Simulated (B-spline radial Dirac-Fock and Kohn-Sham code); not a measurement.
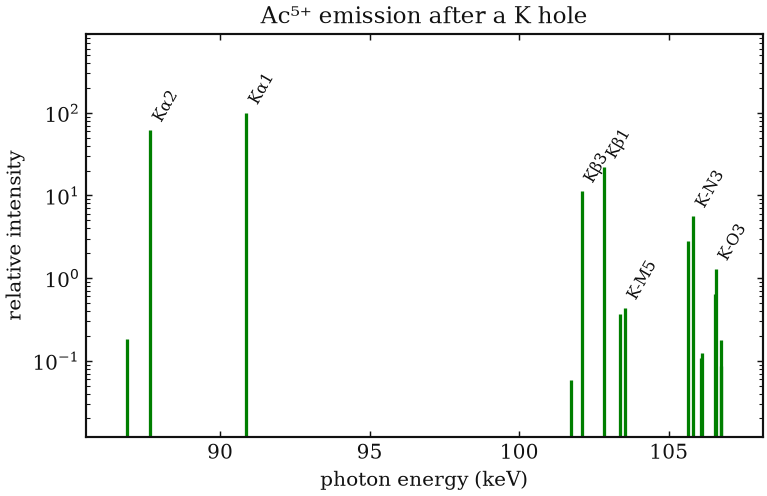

Fig. 1. X-ray emission lines that fill a K (1s) hole, as sticks, on a logarithmic intensity axis. Multiplet splitting by the open shell is left out. Species: the ion Ac⁵⁺, configuration [Xe] 4f14 5d10 6s2 6p4. Computed with a B-spline radial code: independent-particle rates on relativistic LDA orbitals of the hole state (multipoles to L = 3), energies from Dirac–Fock ΔSCF.

The strongest line is K-L3 (Kα1) at 90.882 keV with 48.4 % of the photons, then K-L2 (Kα2) at 87.670 keV (30 %), K-M3 (Kβ1) at 102.83 keV (11 %), K-M2 (Kβ3) at 102.09 keV (5.4 %), K-N3 at 105.82 keV (2.7 %). The hole has a width of 81.4 eV and a fluorescence yield of 0.976.
